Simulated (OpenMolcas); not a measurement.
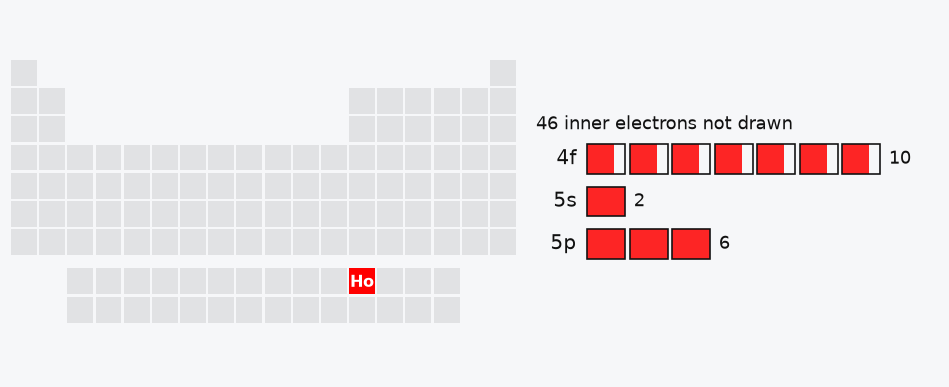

**Figure 1.** Left, the place of holmium in the periodic table; right, the outer shells of the leading configuration of the lowest level: a box for each of the 2l + 1 orbitals, shaded by the share of the shell that is filled, with the electron count at the right.

Run report: Ho³⁺ complex, multiconfigurational calculation (part 1 of 2)

- system: Ho³⁺ with 6 ligands (Cl; octahedron, 2.73 Å), neutralised by 6 outer point charges of +0.5 e, whose field is part of the energies.
- method: state-averaged CASSCF, active space 10 electrons in the shell 4f, basis ANO-RCC-VDZP on the metal and ANO-RCC-VDZP on the ligands, DKH2 scalar Hamiltonian, spin-orbit coupling by RASSI with atomic mean-field integrals (OpenMolcas)

### Input file
```
&GATEWAY
Coord
7

Ho 0.0 0.0 0.0
Cl 2.730000 0.000000 0.000000
Cl 0.000000 2.730000 0.000000
Cl -2.730000 0.000000 0.000000
Cl 0.000000 -2.730000 0.000000
Cl 0.000000 0.000000 2.730000
Cl 0.000000 0.000000 -2.730000
Basis=Ho.ANO-RCC-VDZP,Cl.ANO-RCC-VDZP
Group=XYZ
NoMove
AngMom=0.0 0.0 0.0
AMFI
RICD
XField
3 Angstrom 0
5.530000 0.000000 0.000000 0.500000
0.000000 5.530000 0.000000 0.500000
0.000000 0.000000 5.530000 0.500000
&SEWARD
&RASSCF
FileOrb=start.orb
Symmetry=1
Spin=5
nActEl=10 0 0
Inactive=42 39
Ras2=0 7
CIRoot=35 35 1
SDav=35
CIMx=300
Iter=150 100
PrWF=0.3
OrbListing=Nothing
MaxOrb=0
LevShft=1.0
>>> COPY $Project.JobIph JOB001
&RASSCF
FileOrb=start.orb
Symmetry=1
Spin=3
nActEl=10 0 0
Inactive=42 39
Ras2=0 7
CIRoot=162 162 1
SDav=210
CIMx=300
Iter=150 100
PrWF=0.3
OrbListing=Nothing
MaxOrb=0
CIOnly
LevShft=1.0
>>> COPY $Project.JobIph JOB002
&RASSCF
FileOrb=start.orb
Symmetry=1
Spin=1
nActEl=10 0 0
Inactive=42 39
Ras2=0 7
CIRoot=162 162 1
SDav=196
CIMx=300
Iter=150 100
PrWF=0.3
OrbListing=Nothing
MaxOrb=0
CIOnly
LevShft=1.0
>>> COPY $Project.JobIph JOB003
&RASSI
NrOfJobIphs=3 30 106 31
1 2 3 4 5 6 7 8 9 10 11 12 13 14 15 16 17 18 19 20 21 22 23 24 25 26 27
28 29 30
1 2 3 4 5 6 7 8 9 10 11 12 13 14 15 16 17 18 19 20 21 22 23 24 25 26 27
28 29 30 31 32 33 34 35 36 37 38 39 40 41 42 43 44 45 46 47 48 49 50 51
52 53 54 55 56 57 58 59 60 61 62 63 64 65 66 67 68 69 70 71 72 73 74 75
76 77 78 79 80 81 82 83 84 85 86 87 88 89 90 91 92 93 94 95 96 97 98 99
100 101 102 103 104 105 106
1 2 3 4 5 6 7 8 9 10 11 12 13 14 15 16 17 18 19 20 21 22 23 24 25 26 27
28 29 30 31
IphNames
JOB001
JOB002
JOB003
EJob
SpinOrbit
DIPRint=1.0
SOCoupling=1000.0
Subsets=2
Property=9
'ANGMOM' 1 'ANGMOM' 2 'ANGMOM' 3 'MLTPL  1' 1 'MLTPL  1' 2 'MLTPL  1' 3
'AMFI' 1 'AMFI' 2 'AMFI' 3
SOProperty=3
'ANGMOM' 1 'ANGMOM' 2 'ANGMOM' 3
```

The file start.orb holds starting orbitals from an earlier step. A driver script formed the levels outside the program, from RASSI's spin-orbit matrix and the active-space energies, averaged over the components of each term or state.

Hardware: 1 thread of Arm Neoverse V1, 24 GiB of memory available, shared host.

Command:
```bash
OMP_NUM_THREADS=1 MOLCAS_MEM=2457 MOLCAS_PROJECT=a pymolcas a.inp > a.log  # once for each step of the input, in one work folder
```

### The program's output (extracts)
```
--- SEWARD ---
Basis set label: HO.ANO-RCC...7S6P4D2F1G.

      Electronic valence basis set:
      ------------------
      Associated Effective Charge  67.000000 au
      Associated Actual Charge     67.000000 au
      Nuclear Model: Point charge

      Shell  nPrim  nBasis  Cartesian Spherical Contaminant
         s      25       7        X
         p      22       6        X
         d      15       4                 X
         f      11       2                 X
         g       4       1                 X
                  Relativistic Douglas-Kroll-Hess integrals:
                    - DKH order of Hamiltonian: 2
                    - DKH order of Properties : 0
                  Atomic mean-field integrals
--- RASSCF ---
Wave function specifications:
      -----------------------------

      Number of closed shell electrons         162
      Number of electrons in active shells      10
      Max number of holes in RAS1 space          0
      Max nr of electrons in RAS3 space          0
      Number of inactive orbitals               81
      Number of active orbitals                  7
      Number of secondary orbitals              88
      Spin quantum number                      2.0
      State symmetry                             1
Orbital specifications:
      -----------------------

      Symmetry species                           1   2
                                                ag  au
      Frozen orbitals                            0   0
      Inactive orbitals                         42  39
      Active orbitals                            0   7
      RAS1 orbitals                              0   0
      RAS2 orbitals                              0   7
      RAS3 orbitals                              0   0
      Secondary orbitals                        48  40
      Deleted orbitals                           0   0
      Number of basis functions                 90  86
      Number of CSFs                            35
      Number of root(s) required                35
      Iter CI   SX   CI       RASSCF       Energy    max ROT     max BLB   max BLB  Level Ln srch  Step   QN
          iter iter root      energy       change     param      element    value   shift minimum  type update
 Nr of preliminary CI iterations:   1
      Total energies have been shifted. Add               -15000.00 au
        1   1    9    0  -371.21200864    0.00E+00   4.20E-02   43  50 2  2.97E-01*  1.59   0.00    SX    NO
        2   1   10    0  -371.55972116   -3.48E-01* -3.89E-02   42  45 1  1.42E-01*  1.12   0.00    SX    NO
        3   1    9    0  -371.67736662   -1.18E-01*  2.63E-02   42  45 1  9.91E-02*  1.20   0.00    SX    NO
        4   1    9    0  -371.71023470   -3.29E-02* -1.78E-02   42  45 1  6.29E-02*  1.08   0.00    SX    NO
        5   1    9    0  -371.72250431   -1.23E-02* -2.39E-02   42  45 1  4.31E-02*  1.11   1.38    QN   YES
        6   1    8    0  -371.72976567   -7.26E-03* -8.68E-03   42  45 1  1.18E-02*  1.07   1.28    QN   YES
        7   1    8    0  -371.73076068   -9.95E-04*  2.62E-03   17  54 2 -4.59E-03*  1.06   1.36    QN   YES
        8   1    8    0  -371.73098783   -2.27E-04*  9.78E-04   17  54 2 -2.21E-03*  1.06   1.32    QN   YES
        9   1    7    0  -371.73102561   -3.78E-05* -4.59E-04   15  60 2 -8.83E-04*  1.06   1.29    QN   YES
       10   1    7    0  -371.73103265   -7.04E-06* -2.85E-04   20  57 1 -4.08E-04*  1.06   1.46    QN   YES
       11   1    6    0  -371.73103472   -2.07E-06* -1.34E-04   39  59 2 -1.79E-04*  1.06   1.35    QN   YES
       12   1    6    0  -371.73103523   -5.02E-07*  6.86E-05   33  78 2  1.38E-04*  1.06   1.44    QN   YES
       13   1    5    0  -371.73103537   -1.49E-07* -2.09E-05   15  60 2  5.86E-05   1.06   1.33    QN   YES
       14   1    5    0  -371.73103540   -2.78E-08* -9.71E-06   10  54 2 -2.00E-05   1.06   1.30    QN   YES
       15   1    5    0  -371.73103541   -5.07E-09  -5.60E-06   33  78 2 -9.65E-06   1.06   1.27    QN   YES
      Convergence after 15 iterations
       16   1    5    0  -371.73103541   -1.21E-09  -5.60E-06   15  60 2 -5.76E-06   1.06   1.27    QN   YES
      Natural orbitals and occupation numbers for root  1
      sym 2:   1.839233   1.000000   1.160767   1.160767   1.160767   1.839233   1.839233
      Natural orbitals and occupation numbers for root  2
      sym 2:   1.740230   1.246555   1.028807   1.500059   1.402694   1.595125   1.486529
      Natural orbitals and occupation numbers for root  3
      sym 2:   1.331112   1.097977   1.661980   1.087519   1.304183   1.632058   1.885171
::    RASSCF root number  1 Total energy: -15371.81221555
::    RASSCF root number  2 Total energy: -15371.81199780
::    RASSCF root number  3 Total energy: -15371.81199780
::    RASSCF root number  4 Total energy: -15371.81199780
::    RASSCF root number  5 Total energy: -15371.81182116
::    RASSCF root number  6 Total energy: -15371.81182116
::    RASSCF root number  7 Total energy: -15371.81146022
::    RASSCF root number  8 Total energy: -15371.81146022
::    RASSCF root number  9 Total energy: -15371.81146022
::    RASSCF root number 10 Total energy: -15371.81141011
::    RASSCF root number 11 Total energy: -15371.81133670
::    RASSCF root number 12 Total energy: -15371.81133670
::    RASSCF root number 13 Total energy: -15371.81133670
::    RASSCF root number 14 Total energy: -15371.73127177
::    RASSCF root number 15 Total energy: -15371.73127177
::    RASSCF root number 16 Total energy: -15371.73127177
::    RASSCF root number 17 Total energy: -15371.73104108
::    RASSCF root number 18 Total energy: -15371.73089434
::    RASSCF root number 19 Total energy: -15371.73089434
::    RASSCF root number 20 Total energy: -15371.73089434
::    RASSCF root number 21 Total energy: -15371.73076924
::    RASSCF root number 22 Total energy: -15371.68554823
::    RASSCF root number 23 Total energy: -15371.68554823
::    RASSCF root number 24 Total energy: -15371.68554823
::    RASSCF root number 25 Total energy: -15371.68504659
::    RASSCF root number 26 Total energy: -15371.68504659
::    RASSCF root number 27 Total energy: -15371.68461883
::    RASSCF root number 28 Total energy: -15371.68461883
::    RASSCF root number 29 Total energy: -15371.68461883
::    RASSCF root number 30 Total energy: -15371.68402399
--- RASSCF ---
Wave function specifications:
      -----------------------------

      Number of closed shell electrons         162
      Number of electrons in active shells      10
      Max number of holes in RAS1 space          0
      Max nr of electrons in RAS3 space          0
      Number of inactive orbitals               81
      Number of active orbitals                  7
      Number of secondary orbitals              88
      Spin quantum number                      1.0
      State symmetry                             1
Orbital specifications:
      -----------------------

      Symmetry species                           1   2
                                                ag  au
      Frozen orbitals                            0   0
      Inactive orbitals                         42  39
      Active orbitals                            0   7
      RAS1 orbitals                              0   0
      RAS2 orbitals                              0   7
      RAS3 orbitals                              0   0
      Secondary orbitals                        48  40
      Deleted orbitals                           0   0
      Number of basis functions                 90  86
      Number of CSFs                           210
      Number of root(s) required               162
      Iter CI   SX   CI       RASSCF       Energy    max ROT     max BLB   max BLB  Level Ln srch  Step   QN
          iter iter root      energy       change     param      element    value   shift minimum  type update
 Nr of preliminary CI iterations:   1
        1   1    0    0-15371.62149949    0.00E+00   0.00E+00   41  48 2 -9.98E-03*  0.00   0.00    SX    NO
      Natural orbitals and occupation numbers for root  1
      sym 2:   1.445076   1.425370   1.411874   1.416195   1.440919   1.437399   1.423167
      Natural orbitals and occupation numbers for root  2
      sym 2:   1.445067   1.425370   1.411886   1.437388   1.423171   1.416206   1.440912
      Natural orbitals and occupation numbers for root  3
      sym 2:   1.445364   1.425344   1.408257   1.422507   1.408245   1.444879   1.445403
::    RASSCF root number  1 Total energy: -15371.71571624
::    RASSCF root number  2 Total energy: -15371.71571624
::    RASSCF root number  3 Total energy: -15371.71571624
::    RASSCF root number  4 Total energy: -15371.71571593
::    RASSCF root number  5 Total energy: -15371.71571593
::    RASSCF root number  6 Total energy: -15371.71571593
::    RASSCF root number  7 Total energy: -15371.71562151
::    RASSCF root number  8 Total energy: -15371.71561904
::    RASSCF root number  9 Total energy: -15371.71561904
::    RASSCF root number 10 Total energy: -15371.71561904
::    RASSCF root number 11 Total energy: -15371.71561728
::    RASSCF root number 12 Total energy: -15371.71561728
::    RASSCF root number 13 Total energy: -15371.71559818
::    RASSCF root number 14 Total energy: -15371.71559818
::    RASSCF root number 15 Total energy: -15371.71559818
::    RASSCF root number 16 Total energy: -15371.68907866
::    RASSCF root number 17 Total energy: -15371.68907866
::    RASSCF root number 18 Total energy: -15371.68907866
::    RASSCF root number 19 Total energy: -15371.68906604
::    RASSCF root number 20 Total energy: -15371.68906604
::    RASSCF root number 21 Total energy: -15371.68906604
::    RASSCF root number 22 Total energy: -15371.68870121
::    RASSCF root number 23 Total energy: -15371.68870121
::    RASSCF root number 24 Total energy: -15371.68864945
::    RASSCF root number 25 Total energy: -15371.68864945
::    RASSCF root number 26 Total energy: -15371.68864945
::    RASSCF root number 27 Total energy: -15371.67884812
::    RASSCF root number 28 Total energy: -15371.67884812
::    RASSCF root number 29 Total energy: -15371.67875828
::    RASSCF root number 30 Total energy: -15371.67875828
--- RASSCF ---
Wave function specifications:
      -----------------------------

      Number of closed shell electrons         162
      Number of electrons in active shells      10
      Max number of holes in RAS1 space          0
      Max nr of electrons in RAS3 space          0
      Number of inactive orbitals               81
      Number of active orbitals                  7
      Number of secondary orbitals              88
      Spin quantum number                      0.0
      State symmetry                             1
Orbital specifications:
      -----------------------

      Symmetry species                           1   2
                                                ag  au
      Frozen orbitals                            0   0
      Inactive orbitals                         42  39
      Active orbitals                            0   7
      RAS1 orbitals                              0   0
      RAS2 orbitals                              0   7
      RAS3 orbitals                              0   0
      Secondary orbitals                        48  40
      Deleted orbitals                           0   0
      Number of basis functions                 90  86
      Number of CSFs                           196
      Number of root(s) required               162
      Iter CI   SX   CI       RASSCF       Energy    max ROT     max BLB   max BLB  Level Ln srch  Step   QN
          iter iter root      energy       change     param      element    value   shift minimum  type update
 Nr of preliminary CI iterations:   1
        1   1    0    0-15371.54024772    0.00E+00   0.00E+00   41  48 2 -1.70E-02*  0.00   0.00    SX    NO
      Natural orbitals and occupation numbers for root  1
      sym 2:   1.763974   1.118715   1.280894   1.278567   1.310286   1.652203   1.595362
      Natural orbitals and occupation numbers for root  2
      sym 2:   1.763378   1.118741   1.279043   1.280266   1.310344   1.652870   1.595359
      Natural orbitals and occupation numbers for root  3
      sym 2:   1.657301   1.120907   1.273623   1.313632   1.273550   1.705661   1.655326
::    RASSCF root number  1 Total energy: -15371.65719399
::    RASSCF root number  2 Total energy: -15371.65719399
::    RASSCF root number  3 Total energy: -15371.65719399
::    RASSCF root number  4 Total energy: -15371.65709535
::    RASSCF root number  5 Total energy: -15371.65709535
::    RASSCF root number  6 Total energy: -15371.65699830
::    RASSCF root number  7 Total energy: -15371.65699830
::    RASSCF root number  8 Total energy: -15371.65699830
::    RASSCF root number  9 Total energy: -15371.65697978
::    RASSCF root number 10 Total energy: -15371.65697978
::    RASSCF root number 11 Total energy: -15371.65697978
::    RASSCF root number 12 Total energy: -15371.65687781
::    RASSCF root number 13 Total energy: -15371.65670226
::    RASSCF root number 14 Total energy: -15371.65670226
::    RASSCF root number 15 Total energy: -15371.65670226
::    RASSCF root number 16 Total energy: -15371.65668288
::    RASSCF root number 17 Total energy: -15371.65668288
::    RASSCF root number 18 Total energy: -15371.63968575
::    RASSCF root number 19 Total energy: -15371.63968575
::    RASSCF root number 20 Total energy: -15371.63968575
::    RASSCF root number 21 Total energy: -15371.63906781
::    RASSCF root number 22 Total energy: -15371.63906781
::    RASSCF root number 23 Total energy: -15371.62668322
::    RASSCF root number 24 Total energy: -15371.62625180
::    RASSCF root number 25 Total energy: -15371.62625180
::    RASSCF root number 26 Total energy: -15371.62625180
::    RASSCF root number 27 Total energy: -15371.62592159
::    RASSCF root number 28 Total energy: -15371.62592159
::    RASSCF root number 29 Total energy: -15371.62538749
::    RASSCF root number 30 Total energy: -15371.62538749
```

(Continued in part 2.) Outcome of the run: converged.

Timing: the OpenMolcas run behind this (7 atoms in its input) needed 2.1 min of wall time on one thread of Arm Neoverse V1. The machine was shared, so the time is rough.
